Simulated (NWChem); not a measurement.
**CH$_{4}$Si: energy and gradient calculation (part 1 of 4)**

- system: CH$_{4}$Si
- method: M06-2X/6-311+G*, RKS (NWChem 7.3.0)

The geometry comes from this level: PBE0-D4/def2-TZVP.

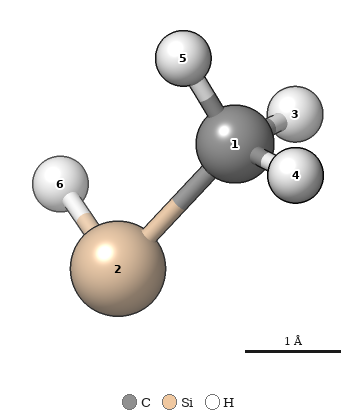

The structure (ball-and-stick view, seen at a tilt; atoms are numbered from 1 in the order of the input).

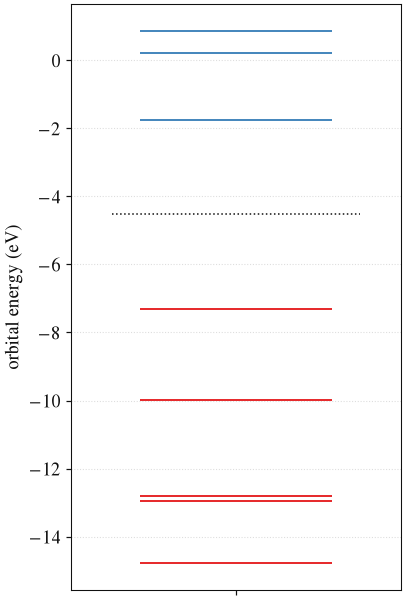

Orbital energies near the frontier; the dotted line parts filled from empty levels, and levels within 0.02 eV of each other stand side by side. Highest filled −7.30 eV, lowest empty −1.75 eV, 5.55 eV apart.

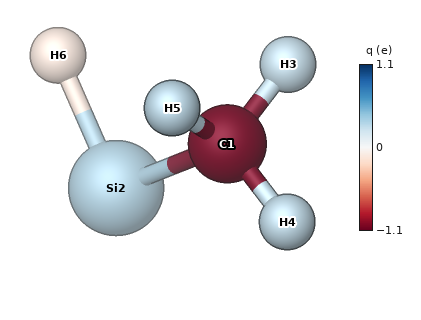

Mulliken charges, as the colour of each atom (ball-and-stick view, seen at a tilt; atoms are numbered from 1 in the order of the input). By element: C −1.04, Si +0.37 and H −0.14 to +0.27 e.

These pictures come from the run below.

### Input file
```
start struct
title "CH4Si"
memory total 2200 mb
geometry units angstroms noautoz
 load format xyz struct.xyz
end
basis "ao basis" spherical
 C library 6-311+G*
 Si library 6-311+G*
 H library 6-311+G*
end
dft
 xc m06-2x
 grid xfine
 convergence energy 1e-07
 direct
 mulliken
 print medium
end
task dft gradient
```

### File struct.xyz
```
6
CH4Si
C     -0.093500    -0.366000    -0.370300
Si     0.917300     0.209800     1.122300
H     -1.156900    -0.410100    -0.102200
H      0.215000    -1.335600    -0.763000
H     -0.024000     0.382000    -1.170800
H      0.142200     1.520000     1.284000
```

Run as:
```bash
nwchem struct.nw > struct.out
```

### Output
```
Northwest Computational Chemistry Package (NWChem) 7.3.0
             --------------------------------------------------------

           Job information
           ---------------

    nwchem branch   = 7.3.0
    use scalapack   = T
    input           = struct.nw
    prefix          = struct.
    data base       = ./struct.db
    status          = startup
    nproc           =        1

           Memory information
           ------------------

    heap     =     72089598 doubles =      550.0 Mbytes
    stack    =     72089595 doubles =      550.0 Mbytes
    global   =    144179200 doubles =     1100.0 Mbytes (distinct from heap & stack)
    total    =    288358393 doubles =     2200.0 Mbytes
    verify   = yes
    hardfail = no

           Directory information
           ---------------------

  0 permanent = .
  0 scratch   = .

                                NWChem Input Module
                                -------------------

                                       CH4Si
                                       -----

 Scaling coordinates for geometry "geometry" by  1.889725989
 (inverse scale =  0.529177249)

 C1  symmetry detected

                             Geometry "geometry" -> ""
                             -------------------------

 Output coordinates in angstroms (scale by  1.889725989 to convert to a.u.)

  No.       Tag          Charge          X              Y              Z
 ---- ---------------- ---------- -------------- -------------- --------------
    1 C                    6.0000     0.03237981     1.13996617    -0.00024015
    2 Si                  14.0000     0.09175681    -0.75148602    -0.00010558
    3 H                    1.0000    -0.53662353     1.49218690    -0.87019287
    4 H                    1.0000     1.01603898     1.61104027    -0.00391951
    5 H                    1.0000    -0.52756809     1.48929952     0.87700501
    6 H                    1.0000    -1.43072150    -0.91151950     0.00002642

      Atomic Mass
      -----------

      C                 12.000000
      Si                27.976930
      H                  1.007825

 Effective nuclear repulsion energy (a.u.)      48.6036971787

            Nuclear Dipole moment (a.u.)
            ----------------------------
        X                 Y               Z
 ---------------- ---------------- ----------------
     0.0000000000    -0.0000000000     0.0000000000

            XYZ format geometry
            -------------------
     6
 geometry
 C                     0.03237981     1.13996617    -0.00024015
 Si                    0.09175681    -0.75148602    -0.00010558
 H                    -0.53662353     1.49218690    -0.87019287
 H                     1.01603898     1.61104027    -0.00391951
 H                    -0.52756809     1.48929952     0.87700501
 H                    -1.43072150    -0.91151950     0.00002642

 ==============================================================================
                                internuclear distances
 ------------------------------------------------------------------------------
       center one      |      center two      | atomic units |  angstroms
 ------------------------------------------------------------------------------
    2 Si               |   1 C                |     3.57609  |     1.89238
    3 H                |   1 C                |     2.07409  |     1.09756
    4 H                |   1 C                |     2.06102  |     1.09065
    5 H                |   1 C                |     2.07452  |     1.09779
    6 H                |   2 Si               |     2.89292  |     1.53087
 ------------------------------------------------------------------------------
                         number of included internuclear distances:          5
 ==============================================================================

 ==============================================================================
                                 internuclear angles
 ------------------------------------------------------------------------------
        center 1       |       center 2       |       center 3       |  degrees
 ------------------------------------------------------------------------------
    2 Si               |   1 C                |   3 H                |   109.70
    2 Si               |   1 C                |   4 H                |   113.79
    2 Si               |   1 C                |   5 H                |   109.51
    3 H                |   1 C                |   4 H                |   109.04
    3 H                |   1 C                |   5 H                |   105.48
    4 H                |   1 C                |   5 H                |   108.98
    1 C                |   2 Si               |   6 H                |    94.20
 ------------------------------------------------------------------------------
                            number of included internuclear angles:          7
 ==============================================================================

                      Basis "ao basis" -> "" (spherical)
                      -----
  [basis functions not shown]

 Summary of "ao basis" -> "" (spherical)
 ------------------------------------------------------------------------------
       Tag                 Description            Shells   Functions and Types
 ---------------- ------------------------------  ------  ---------------------
 C                          6-311+G*                10       22   5s4p1d
 Si                         6-311+G*                14       30   7s6p1d
 H                          6-311+G*                 3        3   3s

                                 NWChem DFT Module
                                 -----------------

                                       CH4Si

 Summary of "ao basis" -> "ao basis" (spherical)
 ------------------------------------------------------------------------------
       Tag                 Description            Shells   Functions and Types
 ---------------- ------------------------------  ------  ---------------------
 C                          6-311+G*                10       22   5s4p1d
 Si                         6-311+G*                14       30   7s6p1d
 H                          6-311+G*                 3        3   3s

  Caching 1-el integrals

            General Information
            -------------------
          SCF calculation type: DFT
          Wavefunction type:  closed shell.
          No. of atoms     :     6
          No. of electrons :    24
           Alpha electrons :    12
            Beta electrons :    12
          Charge           :     0
          Spin multiplicity:     1
          Use of symmetry is: off; symmetry adaption is: off
          Maximum number of iterations:  50
          This is a Direct SCF calculation.
          AO basis - number of functions:    64
                     number of shells:    36
          Convergence on energy requested:  1.00D-07
          Convergence on density requested:  1.00D-05
          Convergence on gradient requested:  5.00D-04

              XC Information
              --------------
                       M06-2X Method XC Functional
                     Hartree-Fock (Exact) Exchange  0.540
                        M06-2X Exchange Functional  1.000
                      M06-2X Correlation Potential  1.000

             Grid Information
             ----------------
          Grid used for XC integration:  xfine
          Radial quadrature: Mura-Knowles
          Angular quadrature: Lebedev.
          Tag              B.-S. Rad. Rad. Pts. Rad. Cut. Ang. Pts.
          ---              ---------- --------- --------- ---------
          C                   0.70      100          13.0      1454
          Si                  1.10      125          12.0      1454
          H                   0.35      100          12.0      1202
          Grid pruning is: on
          Number of quadrature shells:   625
          Spatial weights used:  Erf1

          Convergence Information
          -----------------------
          Convergence aids based upon iterative change in
          total energy or number of iterations.
          Levelshifting, if invoked, occurs when the
          HOMO/LUMO gap drops below (HL_TOL):  1.00D-02
          DIIS, if invoked, will attempt to extrapolate
          using up to (NFOCK): 10 stored Fock matrices.

                    Damping( 0%)  Levelshifting(0.5)       DIIS
                  --------------- ------------------- ---------------
          dE  on:    start            ASAP                start
          dE off:    2 iters         50 iters            50 iters

      Screening Tolerance Information
      -------------------------------
          Density screening/tol_rho:  1.00D-10
          AO Gaussian exp screening on grid/accAOfunc:  16
          CD Gaussian exp screening on grid/accCDfunc:  20
          XC Gaussian exp screening on grid/accXCfunc:  20
          Schwarz screening/accCoul:  1.00D-08

      Superposition of Atomic Density Guess
      -------------------------------------

 Sum of atomic energies:        -328.50510882

      Non-variational initial energy
      ------------------------------

 Total energy =    -329.223850
 1-e energy   =    -548.966458
 2-e energy   =     171.138911
 HOMO         =      -0.220126
 LUMO         =      -0.077124

   Time after variat. SCF:      0.2

     ---------------------------------------------
      Total Density - Mulliken Population Analysis
     ---------------------------------------------

    Atom       Charge   Shell Charges
 -----------   ------   -------------------------------------------------------
    1 C    6     7.24   1.10  0.89  0.62  0.84  1.76  0.70  1.33 -0.01 -0.02  0.03
    2 Si  14    13.52   0.79  1.18  0.98  1.01  0.97  0.90  1.94  3.95  0.42  0.94  0.22  0.11  0.05  0.07
    3 H    1     0.68   0.23  0.35  0.09
    4 H    1     0.69   0.24  0.36  0.09
    5 H    1     0.68   0.23  0.35  0.09
    6 H    1     1.18   0.24  0.59  0.35
   Time prior to 1st pass:      0.2

 Grid_pts file          = ./struct.gridpts.0
 Record size in doubles =  12289        No. of grid_pts per rec  =   3070
 Max. records in memory =    327        Max. recs in file   = *********

 Grid integrated density:      23.999995934735
 Requested integration accuracy:   0.10E-07

           Memory utilization after 1st SCF pass:
           Heap Space remaining (MW):       34.51            34512670
          Stack Space remaining (MW):       72.09            72089068

   convergence    iter        energy       DeltaE   RMS-Dens  Diis-err    time
 ---------------- ----- ----------------- --------- --------- ---------  ------
 d= 0,ls=0.0,diis     1   -329.8810399157 -3.78D+02  6.58D-03  4.28D-01     1.9
 Grid integrated density:      23.999995961661
 Requested integration accuracy:   0.10E-07
 d= 0,ls=0.0,diis     2   -329.8991078083 -1.81D-02  3.26D-03  3.71D-02     3.6
 d= 0,ls=0.0,diis     3   -329.9005465720 -1.44D-03  1.20D-03  2.14D-02     5.3
 d= 0,ls=0.0,diis     4   -329.9031469312 -2.60D-03  3.31D-04  1.02D-04     6.9
 d= 0,ls=0.0,diis     5   -329.9031705476 -2.36D-05  1.65D-04  1.42D-05     8.5
  Resetting Diis
 d= 0,ls=0.0,diis     6   -329.9031729695 -2.42D-06  1.55D-05  2.08D-07    10.0
 d= 0,ls=0.0,diis     7   -329.9031730135 -4.40D-08  6.80D-06  8.36D-09    11.6

         Total DFT energy =     -329.903173013489
      One electron energy =     -551.092055585298
           Coulomb energy =      200.323876093371
    Exchange-Corr. energy =      -27.738690700237
 Nuclear repulsion energy =       48.603697178674

 Numeric. integr. density =       23.999999996616

     Total iterative time =     11.4s

                       DFT Final Molecular Orbital Analysis
                       ------------------------------------

 Vector    1  Occ=2.000000D+00  E=-6.700756D+01
              MO Center=  9.2D-02, -7.5D-01, -1.1D-04, r^2= 4.7D-03
   Bfn.  Coefficient  Atom+Function         Bfn.  Coefficient  Atom+Function
  ----- ------------  ---------------      ----- ------------  ---------------
    24      0.646779  2 Si s                 23      0.417721  2 Si s

 Vector    2  Occ=2.000000D+00  E=-1.051825D+01
              MO Center=  3.2D-02,  1.1D+00, -2.4D-04, r^2= 2.7D-02
   Bfn.  Coefficient  Atom+Function         Bfn.  Coefficient  Atom+Function
  ----- ------------  ---------------      ----- ------------  ---------------
     1      0.564063  1 C  s                  2      0.464183  1 C  s

 Vector    3  Occ=2.000000D+00  E=-5.554784D+00
              MO Center=  9.0D-02, -7.5D-01, -1.1D-04, r^2= 1.1D-01
   Bfn.  Coefficient  Atom+Function         Bfn.  Coefficient  Atom+Function
  ----- ------------  ---------------      ----- ------------  ---------------
    26      0.577322  2 Si s                 25      0.534406  2 Si s
    24     -0.303976  2 Si s                 23     -0.116934  2 Si s
    27      0.050984  2 Si s                 28     -0.032493  2 Si s
    14      0.031288  1 C  s

 Vector    4  Occ=2.000000D+00  E=-3.867224D+00
              MO Center=  9.2D-02, -7.5D-01, -1.1D-04, r^2= 1.0D-01
   Bfn.  Coefficient  Atom+Function         Bfn.  Coefficient  Atom+Function
  ----- ------------  ---------------      ----- ------------  ---------------
    34      0.689667  2 Si pz                31      0.403518  2 Si pz
    37      0.060093  2 Si pz

 Vector    5  Occ=2.000000D+00  E=-3.862207D+00
              MO Center=  9.2D-02, -7.5D-01, -1.1D-04, r^2= 1.0D-01
   Bfn.  Coefficient  Atom+Function         Bfn.  Coefficient  Atom+Function
  ----- ------------  ---------------      ----- ------------  ---------------
    32      0.502967  2 Si px                33      0.472542  2 Si py
    29      0.295024  2 Si px                30      0.277219  2 Si py
    35      0.040780  2 Si px                36      0.038516  2 Si py

 Vector    6  Occ=2.000000D+00  E=-3.860631D+00
              MO Center=  9.3D-02, -7.5D-01, -1.0D-04, r^2= 1.0D-01
   Bfn.  Coefficient  Atom+Function         Bfn.  Coefficient  Atom+Function
  ----- ------------  ---------------      ----- ------------  ---------------
    33     -0.502806  2 Si py                32      0.472573  2 Si px
    30     -0.295314  2 Si py                29      0.277513  2 Si px
    36     -0.040769  2 Si py                35      0.038031  2 Si px

 Vector    7  Occ=2.000000D+00  E=-7.916286D-01
              MO Center= -6.4D-03,  1.1D+00,  6.5D-04, r^2= 1.1D+00
   Bfn.  Coefficient  Atom+Function         Bfn.  Coefficient  Atom+Function
  ----- ------------  ---------------      ----- ------------  ---------------
     6      0.428396  1 C  s                 10      0.390854  1 C  s
     2     -0.167809  1 C  s                 27      0.145822  2 Si s
     1     -0.102803  1 C  s                 53      0.090339  3 H  s
    59      0.090412  5 H  s                 56      0.087010  4 H  s
    26     -0.083310  2 Si s                 54      0.073864  3 H  s
```

Run time: the NWChem run behind this (6 atoms in its input) took 16 s of wall time on one thread of Intel Xeon 6975P-C (Granite Rapids). The host was shared, so the time is rough.
